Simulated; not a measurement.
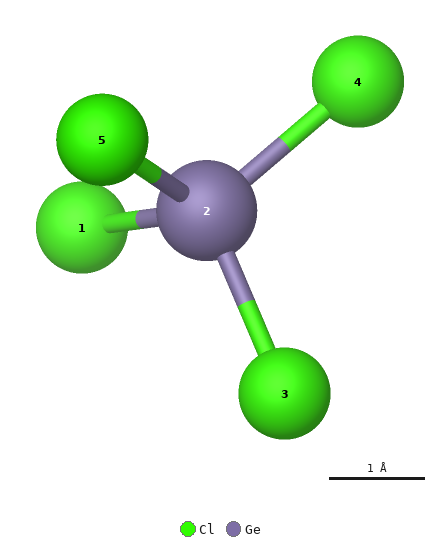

Figure 1. The input geometry (ball-and-stick view, seen at a tilt; atoms are numbered from 1 in the order of the input). Sticks mark near contacts. Bond lengths as drawn: Cl–Ge 2.15 Å.

# Single-point calculation of GeCl4

System: GeCl4, SMILES [Cl][Ge]([Cl])([Cl])[Cl].
Method: SVWN5/def2-SVP, RKS.

The geometry was optimised with B3LYP/def2-SVP.

## Input
```yaml
crystal:
  periodic: [false, false, false]
  atoms:
    - {symbol: Cl, position_ang: [-1.003113, -0.082813, 1.895286]}
    - {symbol: Ge, position_ang: [-0.000023, 0.000024, -0.000031]}
    - {symbol: Cl, position_ang: [1.654625, -1.366490, 0.006177]}
    - {symbol: Cl, position_ang: [-1.370750, -0.543438, -1.559238]}
    - {symbol: Cl, position_ang: [0.719262, 1.992727, -0.342194]}
basis:
  gaussian: {orbitals: def2-SVP}
total_charge: 0
hamiltonian: {xc: {name: SVWN5}}
```

Machine: 1 thread of Intel Xeon @ 2.50GHz (Skylake/Cascade Lake), 32 GiB of memory available, shared host.

Launched with:
```bash
dft run in.yaml --threads 1 --pin off --max-ram 3480MiB --events-out events.jsonl --progress --plain --runs-dir runs
```

## The program's output
```
Functional definition: SVWN5
  name "SVWN5"
  exchange = slater_x
  correlation = vwn5_c
1131 factors; their error is unknown
mean field evaluation 1: about -106342.8806 eV, gradient 2.9e1 eV
mean field evaluation 2: about -106340.5810 eV, gradient 4.6e1 eV
mean field evaluation 4: about -106344.0372 eV, gradient 7.6e-1 eV
mean field evaluation 8: about -106343.9603 eV, gradient 7.5e-3 eV
mean field -106343.96025599 eV, -3908.0684568823 hartree, gradient 1.2e-6 eV, S^2 0.000000; 0 other end points of the search recorded, 0 dependent functions left out
reference -106343.96028184 eV, -3908.0684578324 hartree; 50, 50 occupied and 54, 54 virtual orbitals, 1131 factors
Total energy: -106343.96028184 eV, -3908.0684578324 hartree
```

## Results in brief

| quantity | value |
| --- | --- |
| outcome | converged |
| total energy | −3908.068458 hartree |
| basis functions | 104 |
| SCF solution under orbital rotations | stable |
| wall time | 1.6 s |
| peak memory | 0.16 GiB |
